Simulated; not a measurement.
A series of calculations on C2H9AsSSi

## 1. Relaxation

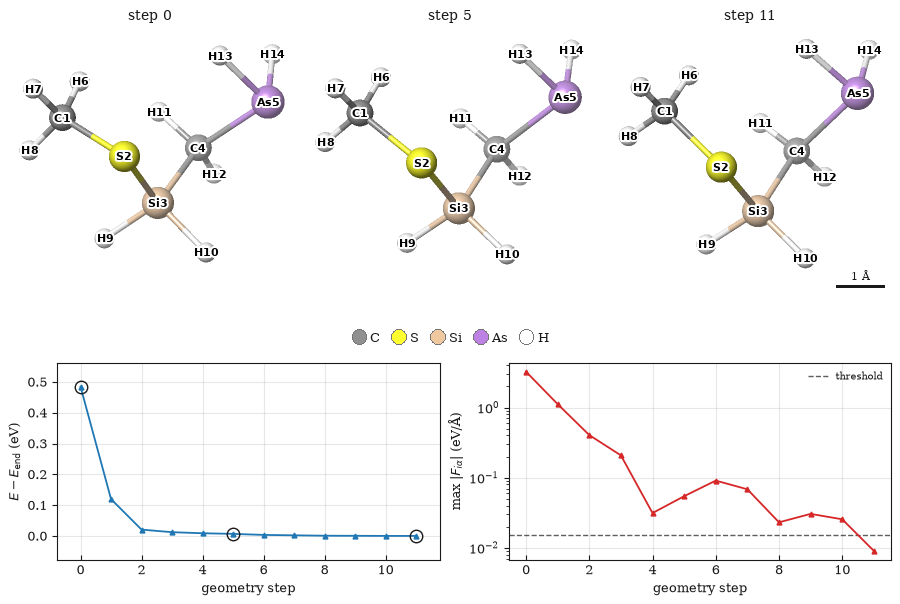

Frames of a relaxation of C2H9AsSSi, marked on the history of the run. Style: ball-and-stick. Shown at a tilt.

The run was meant to prepare an end point of a later path (inversion) calculation, from a guessed geometry; whether the relaxed structure still is that end point isn't judged here.

Method: RKS B3LYP-D4/def2-SVP. (no spin polarisation; force threshold 0.015 eV/Å; at most 40 steps)

**Describe the path.**

The energy falls by 0.485 eV in 11 geometry steps. Largest force component: 3.2 eV/Å at the start, 0.009 eV/Å at the end. The atom that moves furthest after the best rigid fit is H13 (0.35 Å). By element the largest moves are H 0.35 Å, As 0.30 Å, S 0.23 Å, Si 0.18 Å, C 0.17 Å. Some distances before and after: As5–H13 1.618 → 1.529 Å, C4–H11 1.183 → 1.100 Å, C1–S2 1.766 → 1.839 Å, C4–As5 1.935 → 2.005 Å. Among the angles between lasting bonds that change: C1–S2–Si3 92.7° → 99.8°, C4–Si3–H9 114.1° → 109.2°, As5–C4–H12 111.8° → 106.9°. Cost: 78 s on 2 threads of Arm Neoverse V1, on a shared host, peak memory 0.4 GiB. From step 0 to 5: H8 moves most (0.20 Å), energy −0.478 eV. From step 5 to 11: H13 moves most (0.32 Å), energy −0.007 eV.

## 2. Relaxation

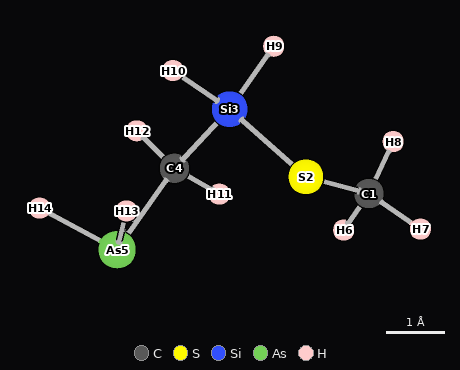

Starting structure of C2H9AsSSi. The picture is a ball-and-stick view, seen face on.

The run was meant to prepare an end point of a later path (inversion) calculation, from a guessed geometry; whether the relaxed structure still is that end point isn't judged here.

Level of theory: RKS B3LYP-D4/def2-SVP.

Input
```yaml
crystal:
  periodic: [false, false, false]
  atoms:
    - { symbol: C, position_ang: [-1.1077, 1.6882, 0.8057] }
    - { symbol: S, position_ang: [0.6584, 1.6794, 0.8294] }
    - { symbol: Si, position_ang: [0.7441, -0.4548, 1.0613] }
    - { symbol: C, position_ang: [0.2989, -1.3281, -0.4817] }
    - { symbol: As, position_ang: [1.3627, -0.8077, -2.0119] }
    - { symbol: H, position_ang: [-1.5385, 1.2011, -0.093] }
    - { symbol: H, position_ang: [-1.4572, 2.7926, 0.7276] }
    - { symbol: H, position_ang: [-1.5357, 1.3098, 1.7165] }
    - { symbol: H, position_ang: [-0.0682, -0.8548, 2.2436] }
    - { symbol: H, position_ang: [2.171, -0.8293, 1.389] }
    - { symbol: H, position_ang: [-0.8439, -1.091, -0.6751] }
    - { symbol: H, position_ang: [0.3366, -2.4254, -0.3075] }
    - { symbol: H, position_ang: [2.48153, -0.10745, -1.07635] }
    - { symbol: H, position_ang: [2.14932, -2.14241, -2.00719] }
basis:
  gaussian: { orbitals: def2-SVP }
hamiltonian:
  xc: b3lyp
  dispersion: d4
relax:
  f_tol: 0.015
  max_steps: 40
```

Run as
```bash
dft run input.yaml --threads 2 --pin off --max-ram 3072MiB --backend cpu --events-out ev --progress --plain --runs-dir out
```

Predict the outcome.

The atom that moves furthest after the best rigid fit is H14 (1.10 Å). By element the largest moves are H 1.10 Å, As 0.46 Å, S 0.34 Å, Si 0.33 Å, C 0.27 Å. Among the contacts that change: As5–H13 1.618 → 1.531 Å, C4–H11 1.183 → 1.102 Å, C1–S2 1.766 → 1.840 Å, C4–As5 1.935 → 2.006 Å. Bond angles that change, for instance: C1–S2–Si3 92.7° → 100.0°, C4–Si3–H9 114.1° → 109.7°, H6–C1–H7 104.3° → 108.6°. Among other motions, groups turn about C4–As5 by about 45°. The energy falls by 49.2 kJ/mol in 19 accepted moves (20 points after the start). The largest force component goes from 3.3 to 0.013 eV/Å. The line search rejected the trial step at point 12 of the run, counted from 0.

Final geometry:

```xyz
14

C    -1.1083    1.7602    0.6014
S     0.6364    1.6095    1.1664
Si    0.7776   -0.5312    1.3789
C     0.4125   -1.4034   -0.2516
As    1.1587   -0.4326   -1.8408
H    -1.2460    1.3078   -0.3915
H    -1.3239    2.8349    0.5299
H    -1.8043    1.3076    1.3231
H    -0.1603   -1.0239    2.4337
H     2.1846   -0.7728    1.8027
H    -0.6773   -1.4686   -0.4029
H     0.7993   -2.4334   -0.2052
H     2.6069   -0.4272   -1.3450
H     1.3953   -1.6969   -2.6787
```

After the run, drawn alike:

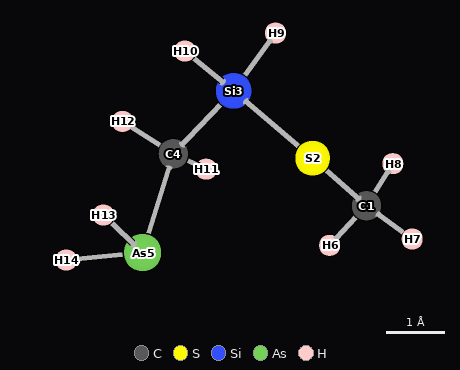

## 3. Path

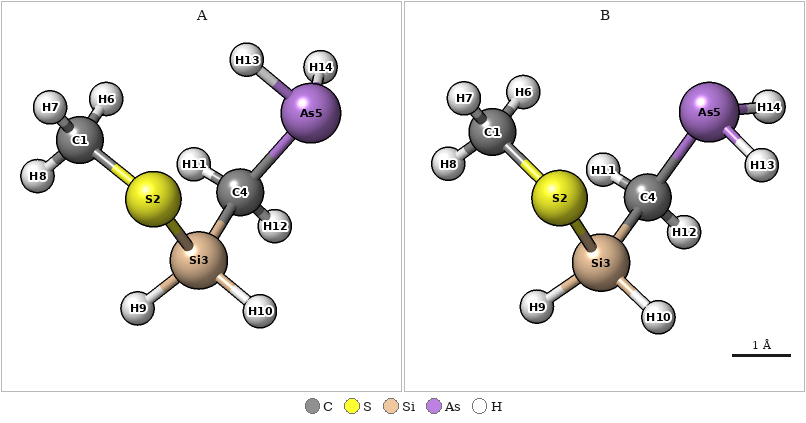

The two relaxed end points of a path for C2H9AsSSi. A ball-and-stick model, seen at a tilt.

These are results of RKS B3LYP-D4/def2-SVP, not measurements.

Input file:
```yaml
crystal:
  periodic: [false, false, false]
  atoms:
    - { symbol: C, position_ang: [-1.094033, 1.79293, 0.677873] }
    - { symbol: S, position_ang: [0.696896, 1.597805, 1.045718] }
    - { symbol: Si, position_ang: [0.80756, -0.549153, 1.195324] }
    - { symbol: C, position_ang: [0.281536, -1.382417, -0.412321] }
    - { symbol: As, position_ang: [1.158628, -0.589867, -2.03145] }
    - { symbol: H, position_ang: [-1.356723, 1.339671, -0.289225] }
    - { symbol: H, position_ang: [-1.289982, 2.872494, 0.624524] }
    - { symbol: H, position_ang: [-1.716573, 1.359872, 1.474564] }
    - { symbol: H, position_ang: [-0.055569, -1.045007, 2.310699] }
    - { symbol: H, position_ang: [2.237644, -0.831957, 1.499422] }
    - { symbol: H, position_ang: [-0.813754, -1.361253, -0.515942] }
    - { symbol: H, position_ang: [0.584316, -2.442724, -0.369961] }
    - { symbol: H, position_ang: [0.216069, 0.609439, -2.140543] }
    - { symbol: H, position_ang: [0.331085, -1.399034, -3.039781] }
basis:
  gaussian: { orbitals: def2-SVP }
hamiltonian:
  xc: b3lyp
  dispersion: d4
neb:
  order_check: false
  images: 9
  f_tol: 0.03
  max_iterations: 31
  initial_path: idpp
  final_atoms:
    - { symbol: C, position_ang: [-1.24633911, 1.82136657, 0.81030035] }
    - { symbol: S, position_ang: [0.58298112, 1.68317822, 0.95346524] }
    - { symbol: Si, position_ang: [0.78911994, -0.4599557, 1.0639722] }
    - { symbol: C, position_ang: [0.06568461, -1.29376181, -0.46370573] }
    - { symbol: As, position_ang: [0.41616451, -0.26906881, -2.15245328] }
    - { symbol: H, position_ang: [-1.60522769, 1.39359587, -0.13713626] }
    - { symbol: H, position_ang: [-1.48251734, 2.89405043, 0.82237661] }
    - { symbol: H, position_ang: [-1.75282996, 1.33865409, 1.65915269] }
    - { symbol: H, position_ang: [0.12445079, -0.99544436, 2.29133968] }
    - { symbol: H, position_ang: [2.25811038, -0.69050308, 1.14491634] }
    - { symbol: H, position_ang: [-1.02896636, -1.37216908, -0.36172508] }
    - { symbol: H, position_ang: [0.46224269, -2.31845258, -0.538313] }
    - { symbol: H, position_ang: [1.93955864, -0.25410869, -2.00373889] }
    - { symbol: H, position_ang: [0.46466777, -1.50658207, -3.05954985] }
```

Run as
```bash
dft run input.yaml --threads 2 --pin off --max-ram 3072MiB --backend cpu --events-out ev --progress --plain --runs-dir out
```

### What barrier does the band find between them, and by what path?

The highest point, image 5, lies 42.4 kcal/mol above the start and 42.7 kcal/mol above the end; the end is at −0.3 kcal/mol relative to the start. The motion is an umbrella inversion at As5. No bond forms or breaks between the ends. Bond angles that change up to the highest image, for instance: H13–As5–H14 92.0° → 119.7°, C4–As5–H14 94.9° → 120.6°. The band is converged. At the top, the vibrational analysis gives one imaginary mode (1000i cm⁻¹), as a transition state must have.

Energies of the converged images:

| image | path (Å) | E (kcal/mol) |
| --- | --- | --- |
| 0 | 0.00 | 0.0 |
| 1 | 0.37 | 0.1 |
| 2 | 0.75 | 0.3 |
| 3 | 1.12 | 4.2 |
| 4 | 1.49 | 22.2 |
| 5 | 1.86 | 42.4 |
| 6 | 2.27 | 19.2 |
| 7 | 2.68 | 2.8 |
| 8 | 3.08 | 0.6 |
| 9 | 3.49 | -0.1 |
| 10 | 3.89 | -0.3 |

The geometry at the top of the path:

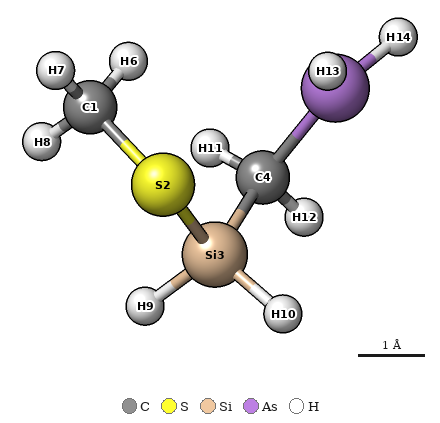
